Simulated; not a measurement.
# 46SiO₂–26B₂O₃–14Al₂O₃–14K₂O (mol %) glass: distribution of bond angles

A 46SiO₂–26B₂O₃–14Al₂O₃–14K₂O (mol %) glass at 2.33 g/cm³. 133 atoms were melted at 3000 K with Guillot and Sator's pair potential (2007) with the boron terms of Wang and co-workers (2018) and cooled to 300 K at 50 K/ps. After that cell and atoms were relaxed with PBE, which took the density from 2.41 to 2.33 g/cm³.

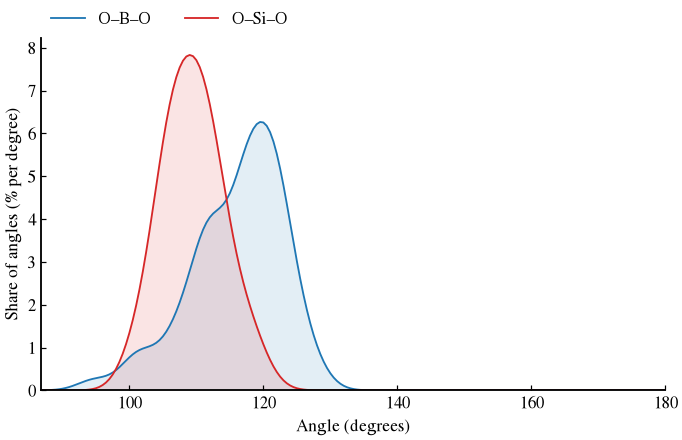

The O–B–O angles average 116.0° with a standard deviation of 6.8°; 14 of the 18 B atoms have three neighbours and 4 four, counted to 2.1 Å. The O–Si–O angles average 109.4° with a standard deviation of 4.3°; nearly all Si atoms have four neighbours. The curves are smoothed by 2.5°.

Values given without a source come from calculations.

Measured cost: 4.4 min on 4 threads of AMD EPYC 9R45 (Zen 5), shared host (cell relaxation, PBE, K10Al10Si16B18O79, 133 atoms, k-mesh 1×1×1, cutoff 420 eV).
